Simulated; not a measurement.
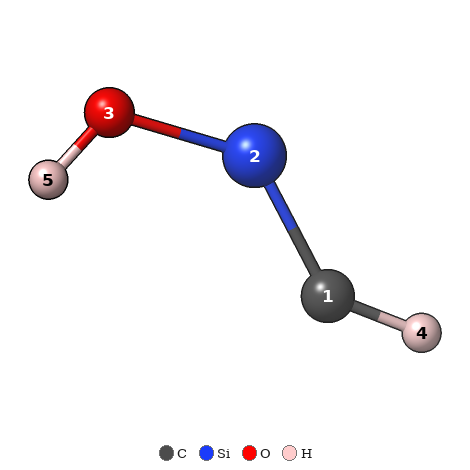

The atoms are numbered. The computed structure is the end point of a PBE0-D4/def2-TZVP optimisation. No frequency run is at hand to confirm it as a minimum.

### What is the geometry at C1?

C1 has 2 neighbours (Si2 at 1.65, H4 at 1.08 Å); the arrangement is bent.

### How are the neighbours of atom 3 arranged?

O3 has 2 neighbours (Si2 at 1.63, H5 at 0.96 Å); the arrangement is bent.

### Describe the coordination of atom 2.

Si2 has 2 neighbours (C1 at 1.65, O3 at 1.63 Å); the arrangement is bent.

Timing: the PBE0-D4/def2-TZVP run behind this (5 atoms in its input) took 10 s on 2 threads of Arm Neoverse V2. The host was shared with other jobs. The program was a development build.
